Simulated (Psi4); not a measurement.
**SiPH5 (SMILES [SiH3]P): PBE0/def2-TZVPP (density fitting, sweep point 4)**

What is the vertical ionisation energy of SiPH5 at PBE0/def2-TZVPP (density fitting, sweep point 4)? 

The calculation is run with Psi4 1.11.

## 1. The molecule

SiPH5: 7 atoms, total charge 0, spin state singlet. As SMILES, `[SiH3]P`. The shape is that of a GFN2-xTB optimisation.

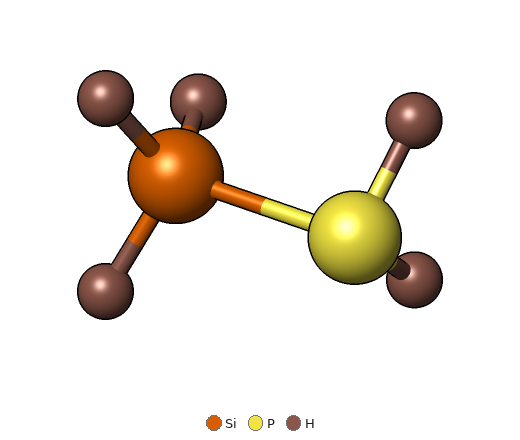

Viewed from a chosen angle; silicon orange, phosphorus yellow, hydrogen brown.

## 2. A single-point energy at PBE0/def2-TZVPP (density fitting, sweep point 4)

Contents of job.in:

```
memory 1600 mb

molecule {
  Si    -0.640830    -0.361550    -0.395920
  P      1.061310    -0.009120     1.007680
  H     -1.825500    -0.602940     0.426340
  H     -0.298920    -1.544330    -1.184630
  H     -0.890510     0.768910    -1.293660
  H      0.664680     1.260240     1.387120
  H      1.929760     0.488790     0.053060
  symmetry c1
}

set globals {
  puream               true
  scf_type             df
  dft_radial_points    99
  dft_spherical_points 590
}

e = energy("pbe0/def2-TZVPP")
```

On the command line:

```sh
$ psi4 -n 1 job.in job.out
```

job.out:

```text
[...]
  Running in c1 symmetry.
[...]
  Nuclear repulsion =   91.502975466955917
[...]
  Multiplicity = 1
[...]
  Nalpha       = 17
  Nbeta        = 17
[...]
    Number of basis functions: 154
[...]
   @DF-RKS iter   1:  -633.52836819711956   -2.72686e-01   3.05498e-03 DIIS/ADIIS
[...]
   @DF-RKS iter   7:  -633.60283344315530   -9.67924e-08   5.74327e-07 DIIS
[...]
    Orbital Energies [Eh]
    ---------------------
    Doubly Occupied:
       1A    -77.196305     2A    -66.244245     3A     -6.597323
       4A     -5.328101     5A     -4.732842     6A     -4.731952
       7A     -4.729199     8A     -3.662019     9A     -3.661121
      10A     -3.661072    11A     -0.671584    12A     -0.544769
      13A     -0.413007    14A     -0.379433    15A     -0.363046
      16A     -0.340026    17A     -0.276140
[...]
  @DF-RKS Final Energy:  -633.60283344315530
   => Energetics <=
    Nuclear Repulsion Energy =             91.5029754669559168
    One-Electron Energy =               -1058.6502985799770613
    Two-Electron Energy =                 368.1416115736547567
    DFT Exchange-Correlation Energy =     -34.5971219037889739
    Empirical Dispersion Energy =           0.0000000000000000
    VV10 Nonlocal Energy =                  0.0000000000000000
    Total Energy =                       -633.6028334431553048
[...]
 Multipole Moments:
 ------------------------------------------------------------------------------------
     Multipole            Electronic (a.u.)      Nuclear  (a.u.)        Total (a.u.)
 ------------------------------------------------------------------------------------
 L = 1.  Multiply by 2.5417464519 to convert [e a0] to [Debye]
 Dipole X            :          2.1631451           -2.2444638           -0.0813187
 Dipole Y            :         -0.7404031            0.9415574            0.2011543
 Dipole Z            :          2.4725000           -2.6650463           -0.1925463
 Magnitude           :                                                    0.2900860
[...]
```

Wall time 31 s (1 thread of Intel Xeon at 2.70GHz, shared host); peak memory 0.95 GiB.

## 3. The doublet cation, same level

Contents of calc.in:

```
memory 1.6 GB

molecule system {
  1 2
  Si    -0.640830    -0.361550    -0.395920
  P      1.061310    -0.009120     1.007680
  H     -1.825500    -0.602940     0.426340
  H     -0.298920    -1.544330    -1.184630
  H     -0.890510     0.768910    -1.293660
  H      0.664680     1.260240     1.387120
  H      1.929760     0.488790     0.053060
  symmetry c1
}

set basis def2-TZVPP
set reference uks
set puream true
set scf_type df
set dft_radial_points 99
set dft_spherical_points 590
set maxiter 150

energy("pbe0")
```

On the command line:

```sh
$ psi4 -i calc.in -o calc.out -n 1
```

calc.out:

```text
[...]
  Running in c1 symmetry.
[...]
  Nuclear repulsion =   91.502975466955917
[...]
  Multiplicity = 2
[...]
  Nalpha       = 17
  Nbeta        = 16
[...]
    Number of basis functions: 154
[...]
   @DF-UKS iter   1:  -633.19547333073217    6.02091e-02   2.60590e-03 ADIIS/DIIS
[...]
   @DF-UKS iter   9:  -633.24607885896137   -4.84291e-07   6.94158e-07 DIIS
[...]
   @S^2 Observed:                7.562792251E-01
[...]
    Orbital Energies [Eh]
    ---------------------
    Alpha Occupied:
       1A    -77.511229     2A    -66.468542     3A     -6.909332
       4A     -5.552331     5A     -5.050579     6A     -5.042084
       7A     -5.040626     8A     -3.889257     9A     -3.884079
      10A     -3.883558    11A     -0.952820    12A     -0.767302
      13A     -0.669216    14A     -0.626757    15A     -0.578403
      16A     -0.565438    17A     -0.562589
    Alpha Virtual:
      18A     -0.222095    19A     -0.221319    20A     -0.180487
      21A     -0.164013    22A     -0.161158    23A     -0.101677
      24A     -0.069895    25A     -0.048477    26A     -0.045006
[...]
  @DF-UKS Final Energy:  -633.24607885896137
   => Energetics <=
    Nuclear Repulsion Energy =             91.5029754669559168
    One-Electron Energy =               -1049.9366986282257130
    Two-Electron Energy =                 359.5665464293464879
    DFT Exchange-Correlation Energy =     -34.3789021270379962
    Empirical Dispersion Energy =           0.0000000000000000
    VV10 Nonlocal Energy =                  0.0000000000000000
    Total Energy =                       -633.2460788589613685
[...]
 Multipole Moments:
 ------------------------------------------------------------------------------------
     Multipole            Electronic (a.u.)      Nuclear  (a.u.)        Total (a.u.)
 ------------------------------------------------------------------------------------
 L = 1.  Multiply by 2.5417464519 to convert [e a0] to [Debye]
 Dipole X            :          2.7668578           -2.2444638            0.5223940
 Dipole Y            :         -0.5696437            0.9415574            0.3719137
 Dipole Z            :          2.9437146           -2.6650463            0.2786683
 Magnitude           :                                                    0.6991934
[...]
```

Wall time 57 s (1 thread of Intel Xeon at 2.70GHz, shared host); peak memory 0.96 GiB.

## 4. Outcome

At PBE0/def2-TZVPP (density fitting, sweep point 4):

```
                                          quantity          value
                       singlet SiPH5: total energy  -633.60283 Eh
                      singlet SiPH5: dipole moment         0.74 D
                        singlet SiPH5: HOMO energy       -7.51 eV
                        singlet SiPH5: LUMO energy        0.36 eV
                      singlet SiPH5: HOMO–LUMO gap        7.87 eV
                      doublet cation: total energy  -633.24608 Eh
doublet cation: HOMO energy (highest over α and β)      -15.23 eV
 doublet cation: LUMO energy (lowest over α and β)      -11.82 eV
                              doublet cation: ⟨S²⟩          0.756
vertical ionisation energy (to the doublet cation)       9.708 eV
```

In words: Removing an electron at fixed nuclei costs 9.71 eV (224 kcal/mol). −ε(HOMO) before ionisation, 7.51 eV, is 2.19 eV below this ionisation energy.
